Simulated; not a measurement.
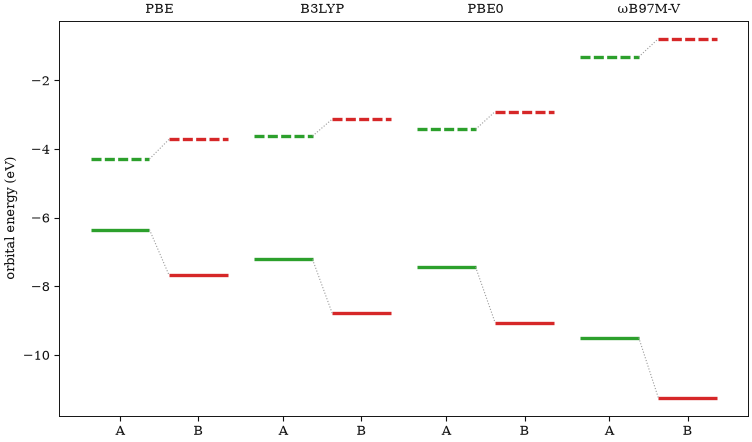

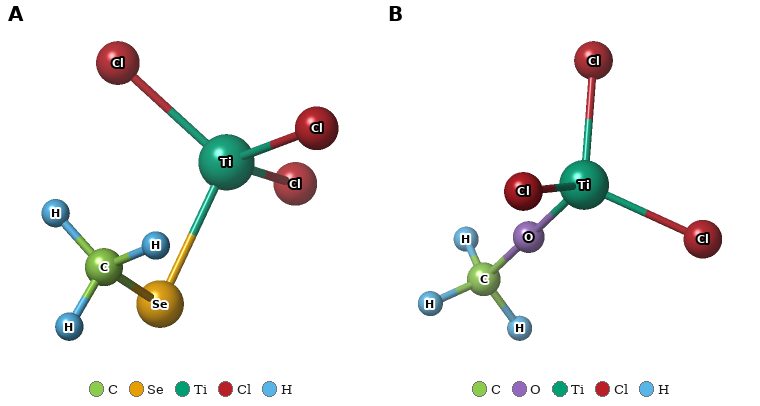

One change: A, CH₃Cl₃SeTi (SMILES C[Se][Ti]([Cl])([Cl])[Cl]), becomes B, CH₃Cl₃OTi (SMILES C[O][Ti]([Cl])([Cl])[Cl]). CH₃Se (bound through Se) on Ti is replaced by CH₃O (bound through O). HOMO (solid) and LUMO (dashed) computed in def2-TZVPP at PBE0-D4/def2-TZVP geometries, both minima by their frequencies, gas phase.

**What does the change do to HOMO and LUMO?**

PBE: the HOMO falls by 1.33 eV, the LUMO rises by 0.57 eV, and the separation goes from 2.06 to 3.96 eV. B3LYP: the HOMO falls by 1.56 eV, the LUMO rises by 0.49 eV, and the separation goes from 3.60 to 5.65 eV. PBE0: the HOMO falls by 1.62 eV, the LUMO rises by 0.52 eV, and the separation goes from 4.02 to 6.16 eV. ωB97M-V: the HOMO falls by 1.75 eV, the LUMO rises by 0.53 eV, and the separation goes from 8.18 to 10.46 eV.

**Do the functionals agree on the effect?**

They agree on the direction for both levels; the HOMO shift lies between −1.75 and −1.33 eV and the LUMO shift between 0.49 and 0.57 eV, while the separations themselves differ by up to 6.5 eV between functionals.
